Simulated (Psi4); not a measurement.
## Property calculation, with input and output: C2H3O (charge +1)

C2H3O, charge +1, computed with CASSCF/6-31G*, RHF (Psi4 1.11).

The geometry comes from this level: PBE0-D4/def2-TZVP.

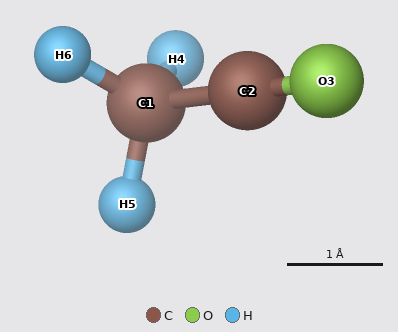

Fig. 1: The input geometry (ball-and-stick view, seen at a tilt; atoms are numbered from 1 in the order of the input).

Input (c2h3o.py):
```python
import psi4

psi4.set_memory(1600000000)
psi4.set_num_threads(1)
psi4.core.set_output_file('psi4.out', False)

m = psi4.geometry("""
1 1
C     -0.321600     0.308400    -0.192600
C      0.617700    -0.592600     0.370000
O      1.353900    -1.298000     0.810700
H     -0.073700     0.447100    -1.253200
H     -1.324100    -0.126000    -0.083500
H     -0.252100     1.261200     0.348500
units angstrom
symmetry c1
""")

psi4.set_options({
    'basis': '6-31G*',
    'reference': 'rhf',
    'puream': True,
    'scf_type': 'df',
    'restricted_docc': [8],
    'active': [6],
    'mcscf_type': 'df',
    'mcscf_maxiter': 80,
    'mcscf_r_convergence': 0.0001,
    'mcscf_e_convergence': 1e-06,
    'nat_orbs': True,
})

energy_value, wavefunction = psi4.energy('casscf', molecule=m, return_wfn=True)
psi4.oeprop(wavefunction, 'DIPOLE', 'QUADRUPOLE', 'MULLIKEN_CHARGES', 'LOWDIN_CHARGES', title='CASSCF')
print(f'total energy {energy_value:.8f} hartree = {energy_value * 27.211386:.5f} eV')
```

Run as:
```bash
python c2h3o.py
```

What the program printed:
```
=> Loading Basis Set <=

    Name: 6-31G*
    Role: ORBITAL
    Keyword: BASIS

         ---------------------------------------------------------
                                   SCF
                              RHF Reference
                        1 Threads,   1525 MiB Core
         ---------------------------------------------------------

  ==> Geometry <==

    Molecular point group: c1
    Full point group: C1

    Geometry (in Angstrom), charge = 1, multiplicity = 1:

       Center              X                  Y                   Z               Mass
    ------------   -----------------  -----------------  -----------------  -----------------
         C           -0.868945089811     0.833224796479    -0.520365513266    12.000000000000
         C            0.070354910189    -0.067775203521     0.042234486734    12.000000000000
         O            0.806554910189    -0.773175203521     0.482934486734    15.994914619570
         H           -0.621045089811     0.971924796479    -1.580965513266     1.007825032230
         H           -1.871445089811     0.398824796479    -0.411265513266     1.007825032230
         H           -0.799445089811     1.786024796479     0.020734486734     1.007825032230

  Running in c1 symmetry.

  Rotational constants: A =      5.13074  B =      0.30982  C =      0.30982 [cm^-1]
  Rotational constants: A = 153815.79850  B =   9288.11035  C =   9288.09773 [MHz]
  Nuclear repulsion =   64.708135160100070

  Charge       = 1
  Multiplicity = 1
  Electrons    = 22
  Nalpha       = 11
  Nbeta        = 11

  ==> Algorithm <==

  SCF Algorithm Type is DF.
  DIIS enabled.
  MOM disabled.
  Fractional occupation disabled.
  Guess Type is SAD.
  Energy threshold   = 1.00e-08
  Density threshold  = 1.00e-08
  Integral threshold = 1.00e-12

  ==> Primary Basis <==

  Basis Set: 6-31G*
    Blend: 6-31G*
    Number of shells: 24
    Number of basis functions: 48
    Number of Cartesian functions: 51
    Spherical Harmonics?: true
    Max angular momentum: 2

   => Loading Basis Set <=

    Name: (6-31G* AUX)
    Role: JKFIT
    Keyword: DF_BASIS_SCF

  ==> Integral Setup <==

  DFHelper Memory: AOs need 0.006 GiB; user supplied 1.118 GiB.
  SCF_SUBTYPE=INCORE selected. In-core MEM_DF algorithm will be used.
  Using in-core AOs.

  ==> MemDFJK: Density-Fitted J/K Matrices <==

    J tasked:                   Yes
    K tasked:                   Yes
    wK tasked:                   No
    Memory [MiB]:              1144
    Algorithm:                 Core
    Schwarz Cutoff:           1E-12
    Mask sparsity (%):       0.0868
    Fitting Condition:        1E-10

   => Auxiliary Basis Set <=

  Basis Set: (6-31G* AUX)
    Blend: CC-PVDZ-JKFIT
    Number of shells: 99
    Number of basis functions: 279
    Number of Cartesian functions: 318
    Spherical Harmonics?: true
    Max angular momentum: 3

  Minimum eigenvalue in the overlap matrix is 4.0879393294E-03.
  Reciprocal condition number of the overlap matrix is 8.8691480199E-04.
    Using symmetric orthogonalization.

  ==> Pre-Iterations <==

  SCF Guess: Superposition of Atomic Densities via on-the-fly atomic UHF (no occupation information).

   -------------------------
    Irrep   Nso     Nmo
   -------------------------
     A         48      48
   -------------------------
    Total      48      48
   -------------------------

  ==> Iterations <==

                           Total Energy        Delta E     RMS |[F,P]|

   @DF-RHF iter SAD:  -151.66700812336506   -1.51667e+02   0.00000e+00
   @DF-RHF iter   1:  -151.96777787712671   -3.00770e-01   8.56597e-03 DIIS/ADIIS
   @DF-RHF iter   2:  -152.01863227395197   -5.08544e-02   6.49651e-03 DIIS/ADIIS
   @DF-RHF iter   3:  -152.05390017311203   -3.52679e-02   1.23806e-03 DIIS/ADIIS
   @DF-RHF iter   4:  -152.05605392341124   -2.15375e-03   3.29279e-04 DIIS/ADIIS
   @DF-RHF iter   5:  -152.05629924971086   -2.45326e-04   7.37729e-05 DIIS
   @DF-RHF iter   6:  -152.05631427594437   -1.50262e-05   1.74465e-05 DIIS
   @DF-RHF iter   7:  -152.05631478782348   -5.11879e-07   4.15182e-06 DIIS
   @DF-RHF iter   8:  -152.05631481889412   -3.10706e-08   1.06129e-06 DIIS
   @DF-RHF iter   9:  -152.05631482091010   -2.01598e-09   1.68891e-07 DIIS
   @DF-RHF iter  10:  -152.05631482096754   -5.74403e-11   3.32763e-08 DIIS
   @DF-RHF iter  11:  -152.05631482096936   -1.81899e-12   3.02321e-09 DIIS
  Energy and wave function converged.

  ==> Post-Iterations <==

    Orbital Energies [Eh]
    ---------------------

    Doubly Occupied:

       1A    -20.986108     2A    -11.723390     3A    -11.538876
       4A     -1.832185     5A     -1.354975     6A     -1.069781
       7A     -0.963738     8A     -0.957865     9A     -0.957860
      10A     -0.846601    11A     -0.846582

    Virtual:

      12A     -0.134348    13A     -0.134346    14A     -0.008109
      15A      0.082724    16A      0.082960    17A      0.082976
      18A      0.186532    19A      0.443684    20A      0.443685
      21A      0.498140    22A      0.565007    23A      0.565020
      24A      0.746935    25A      0.765633    26A      0.852448
      27A      0.852488    28A      0.911108    29A      0.993219
      30A      0.993222    31A      1.063521    32A      1.369910
      33A      1.370571    34A      1.370639    35A      1.430510
      36A      1.430556    37A      1.768084    38A      1.925410
      39A      1.925616    40A      1.988226    41A      1.988495
      42A      2.267270    43A      2.273171    44A      2.273197
      45A      2.856160    46A      2.856183    47A      3.058343
      48A      3.324482

    Final Occupation by Irrep:
              A
    DOCC [    11 ]
    NA   [    11 ]
    NB   [    11 ]

  @DF-RHF Final Energy:  -152.05631482096936

   => Energetics <=

    Nuclear Repulsion Energy =             64.7081351601000705
    One-Electron Energy =                -327.3729765193970707
    Two-Electron Energy =                 110.6085265383276379
    Total Energy =                       -152.0563148209693622

Computation Completed

Properties will be evaluated at   0.000000,   0.000000,   0.000000 [a0]

Properties computed using the SCF density matrix

 Multipole Moments:

 ------------------------------------------------------------------------------------
     Multipole            Electronic (a.u.)      Nuclear  (a.u.)        Total (a.u.)
 ------------------------------------------------------------------------------------

 L = 1.  Multiply by 2.5417464519 to convert [e a0] to [Debye]
 Dipole X            :          2.1896479           -3.0822134           -0.8925654
 Dipole Y            :         -2.1002404            2.9556645            0.8554241
 Dipole Z            :          1.3115043           -1.8458973           -0.5343931
 Magnitude           :                                                    1.3468479

 ------------------------------------------------------------------------------------

	total time  =          0 seconds =       0.00 minutes
  Constructing Basis Sets for MCSCF...

   => Loading Basis Set <=

    Name: (6-31G* AUX)
    Role: JKFIT
    Keyword: DF_BASIS_SCF

         ---------------------------------------------------------
                Multi-Configurational Self-Consistent Field
                            (a 'D E T C I' module)

         ---------------------------------------------------------

   ==> Parameters <==

    EX LEVEL       =        6      H0 BLOCKSIZE  =     1000
    VAL EX LEVEL   =        0      H0 GUESS SIZE =     1000
    H0COUPLINGSIZE =        0      H0 COUPLING   =       NO
    MAXITER        =       12      NUM PRINT     =       20
    NUM ROOTS      =        1      ICORE         =        1
    PRINT LVL      =        1      FCI           =      YES
    R CONV         = 1.00e-07      MIXED         =      YES
    E CONV         = 1.00e-06      MIXED4        =      YES
    R4S            =       NO      REPL OTF      =       NO
    DIAG METHOD    =      SEM      FOLLOW ROOT   =        0
    PRECONDITIONER = DAVIDSON      UPDATE        = DAVIDSON
    S              =   0.0000      Ms0           =      YES
    GUESS VECTOR   =  H0BLOCK      OPENTYPE      =     NONE
    COLLAPSE SIZE  =        1      HD AVG        = EVANGELISTI
    MAX NUM VECS   =       13      REF SYM       =     AUTO
    IOPEN        =       NO

    EX ALLOW       =  1  1  1  1  1  1
    STATE AVERAGE  =  0(1.00)

   ==> CI Orbital and Space information <==

   ------------------------------------
               Space    Total     A
   ------------------------------------
                 Nso       48    48
                 Nmo       48    48
               Ndocc       11    11
               Nsocc        0     0
   ------------------------------------
               MCSCF Spaces
   ------------------------------------
         Frozen DOCC        0     0
     Restricted DOCC        8     8
              Active        6     6
     Restricted UOCC       34    34
         Frozen UOCC        0     0
   ------------------------------------

   ==> Setting up CI strings <==

    There are 20 alpha and 20 beta strings
    The CI space requires 400 (4.00E+02) determinants and 1 blocks

   ==> Setting up DF-MCSCF integrals <==

  DFHelper Memory: AOs need 0.006 GiB; user supplied 1.192 GiB.
  SCF_SUBTYPE=INCORE selected. In-core MEM_DF algorithm will be used.
  Using in-core AOs.

  ==> MemDFJK: Density-Fitted J/K Matrices <==

    J tasked:                   Yes
    K tasked:                   Yes
    wK tasked:                   No
    Memory [MiB]:              1220
    Algorithm:                 Core
    Schwarz Cutoff:           1E-12
    Mask sparsity (%):       0.0868
    Fitting Condition:        1E-10

   => Auxiliary Basis Set <=

  Basis Set: (6-31G* AUX)
    Blend: CC-PVDZ-JKFIT
    Number of shells: 99
    Number of basis functions: 279
    Number of Cartesian functions: 318
    Spherical Harmonics?: true
    Max angular momentum: 3

  DFHelper Memory: AOs need 0.006 GiB; user supplied 1.192 GiB.
  SCF_SUBTYPE=INCORE selected. In-core MEM_DF algorithm will be used.
  Using in-core AOs.

   ==> Starting DF-MCSCF iterations <==

           Iter         Total Energy       Delta E   Orb RMS    CI RMS  NCI NORB
   @DF-MCSCF  1:   -152.077907188593   -2.1592e-02  4.14e-03  3.91e-13    1    1  Initial CI
      Warning! Maxstep = 0.88, scaling to 0.50
   @DF-MCSCF  2:   -152.110040866722   -3.2134e-02  5.57e-03  2.27e-06    8    1  TS
   @DF-MCSCF  3:   -152.137422689418   -2.7382e-02  3.43e-03  1.96e-06    9    1  TS
   @DF-MCSCF  4:   -152.142703629160   -5.2809e-03  1.54e-03  2.48e-06    8    1  TS, DIIS
   @DF-MCSCF  5:   -152.146092285238   -3.3887e-03  1.13e-03  1.40e-06    8    1  TS, DIIS
   @DF-MCSCF  6:   -152.150396579530   -4.3043e-03  1.21e-03  4.72e-07    9    1  TS, DIIS
   @DF-MCSCF  7:   -152.151136516610   -7.3994e-04  1.01e-03  8.10e-07    7    1  TS, DIIS
   @DF-MCSCF  8:   -152.153827185277   -2.6907e-03  6.15e-04  8.46e-07    8    1  TS, DIIS
   @DF-MCSCF  9:   -152.154338593247   -5.1141e-04  4.89e-04  2.43e-07    8    1  TS, DIIS
   @DF-MCSCF 10:   -152.154531174116   -1.9258e-04  3.41e-04  4.30e-07    7    1  TS, DIIS
   @DF-MCSCF 11:   -152.154746055337   -2.1488e-04  1.13e-04  1.85e-07    8    1  TS, DIIS
   @DF-MCSCF 12:   -152.154759528173   -1.3473e-05  5.61e-05  1.02e-07    7    1  TS, DIIS
   @DF-MCSCF 13:   -152.154761412179   -1.8840e-06  2.37e-05  1.94e-08    8    1  TS, DIIS
   @DF-MCSCF 14:   -152.154761827517   -4.1534e-07  1.16e-05  8.54e-09    8    1  TS, DIIS

          @DF-MCSCF has converged!

   @DF-MCSCF Final Energy: -152.154761827516552

   Computing CI Natural Orbitals

   ==> Starting CI iterations <==

    H0 Block Eigenvalue = -152.15476183

    Simultaneous Expansion Method (Block Davidson Method)
    Using 1 initial trial vectors

     Iter   Root       Total Energy       Delta E      C RMS

   @CI  0:     0   -152.154761827517   -1.1726E+01   4.0090E-13
    Warning: Norm of correction (root 0) is < 1.0E-13
   @CI  1:     0   -152.154761827517   -1.7764E-15   1.3170E-13 c

   ==> Energetics <==

    SCF energy =         -152.056314820969362
    Total MCSCF energy = -152.154761827516552

   ==> MCSCF root 0 information <==

    MCSCF Root 0 energy =  -152.154761827516722

   Active Space Natural occupation numbers:

         A   1.983581         A   1.948997         A   1.948624
         A   0.051604         A   0.051002         A   0.016193

   The 20 most important determinants:

    *   1   -0.970604  (    0,    0)  9AX 10AX 11AX
    *   2    0.117087  (    5,    5)  9AX 11AX 13AX
    *   3    0.116983  (    1,    1)  9AX 10AX 12AX
    *   4    0.084480  (   12,   12)  10AX 11AX 14AX
    *   5   -0.079593  (    1,    5)  9AX 10AA 11AB 12AA 13AB
    *   6   -0.079593  (    5,    1)  9AX 10AB 11AA 12AB 13AA
    *   7   -0.057382  (    0,    7)  9AX 10AA 11AA 12AB 13AB
    *   8   -0.057382  (    7,    0)  9AX 10AB 11AB 12AA 13AA
    *   9   -0.029502  (    7,    7)  9AX 12AX 13AX
    *  10   -0.022211  (    2,    4)  9AX 10AB 11AA 12AA 13AB
    *  11   -0.022211  (    4,    2)  9AX 10AA 11AB 12AB 13AA
    *  12    0.015198  (    2,    2)  9AX 11AX 12AX
    *  13    0.015123  (    4,    4)  9AX 10AX 13AX
    *  14   -0.013714  (    3,   12)  10AX 11AX 12AA 14AB
    *  15   -0.013714  (   12,    3)  10AX 11AX 12AB 14AA
    *  16    0.010647  (   10,   12)  9AA 10AX 11AB 14AX
    *  17    0.010647  (   12,   10)  9AB 10AX 11AA 14AX
    *  18   -0.010541  (   14,   14)  10AX 12AX 14AX
    *  19   -0.010240  (   18,   18)  11AX 13AX 14AX
    *  20   -0.009456  (    1,    7)  9AX 10AA 12AX 13AB

Properties will be evaluated at   0.000000,   0.000000,   0.000000 [a0]

Properties computed using the CASSCF density matrix

 Multipole Moments:

 ------------------------------------------------------------------------------------
     Multipole            Electronic (a.u.)      Nuclear  (a.u.)        Total (a.u.)
 ------------------------------------------------------------------------------------

 L = 1.  Multiply by 2.5417464519 to convert [e a0] to [Debye]
 Dipole X            :          2.3982806           -3.0822134           -0.6839328
 Dipole Y            :         -2.2778300            2.9556645            0.6778345
 Dipole Z            :          1.4249772           -1.8458973           -0.4209201
 Magnitude           :                                                    1.0509031

 ------------------------------------------------------------------------------------

Properties will be evaluated at   0.000000,   0.000000,   0.000000 [a0]

Properties computed using the CASSCF density matrix

 Multipole Moments:

 ------------------------------------------------------------------------------------
     Multipole            Electronic (a.u.)      Nuclear  (a.u.)        Total (a.u.)
 ------------------------------------------------------------------------------------

 L = 1.  Multiply by 2.5417464519 to convert [e a0] to [Debye]
 Dipole X            :          2.3982806           -3.0822134           -0.6839328
 Dipole Y            :         -2.2778300            2.9556645            0.6778345
 Dipole Z            :          1.4249772           -1.8458973           -0.4209201
 Magnitude           :                                                    1.0509031

 L = 2.  Multiply by 1.3450342976 to convert [e a0^2] to [Debye ang]
 Quadrupole XX       :        -60.1985776           51.0357125           -9.1628651
 Quadrupole XY       :         42.0711774          -43.3507705           -1.2795931
 Quadrupole XZ       :        -26.2873046           27.0753987            0.7880941
 Quadrupole YY       :        -56.5414670           47.3849056           -9.1565614
 Quadrupole YZ       :         25.1857422          -25.9594177           -0.7736755
 Quadrupole ZZ       :        -31.9507461           22.0342237           -9.9165224
 Traceless XX        :        -10.6349807           10.8840986            0.2491179
 Traceless YY        :         -6.9778701            7.2332917            0.2554216
 Traceless ZZ        :         17.6128508          -18.1173902           -0.5045395

 ------------------------------------------------------------------------------------
  Mulliken Charges: (a.u.)
   Center  Symbol    Alpha    Beta     Spin     Total
       1     C     3.30916  3.30916  0.00000 -0.61831
       2     C     2.65361  2.65361  0.00000  0.69278
       3     O     4.03543  4.03543  0.00000 -0.07086
       4     H     0.32959  0.32959  0.00000  0.34083
       5     H     0.34261  0.34261  0.00000  0.31477
       6     H     0.32961  0.32961  0.00000  0.34078

   Total alpha = 11.00000, Total beta = 11.00000, Total charge =  1.00000

  Lowdin Charges: (a.u.)
   Center  Symbol    Alpha    Beta     Spin     Total
       1     C     3.18522  3.18522  0.00000 -0.37044
       2     C     2.78339  2.78339  0.00000  0.43323
       3     O     3.88271  3.88271  0.00000  0.23457
       4     H     0.38113  0.38113  0.00000  0.23774
       5     H     0.38641  0.38641  0.00000  0.22719
       6     H     0.38114  0.38114  0.00000  0.23772

  Total alpha = 11.00000, Total beta = 11.00000, Total charge =  1.00000
```

Standard output:
```
total energy -152.15476183 hartree = -4140.34196 eV
```

Key numbers:

```csv
quantity,value
outcome,converged
total energy,−152.154762 hartree
SCF energy,−152.056315 hartree
CASSCF energy,−152.154762 hartree
correlation energy,−0.098447 hartree
basis functions,48
hardware,"1 thread of AMD EPYC (Zen 4), 16 GiB of memory available, shared host"
wall time,2.3 s
peak memory,0.2 GiB
```

Remarks:

The record of the run, not the program, notes: active space taken by orbital order; may be a local solution.
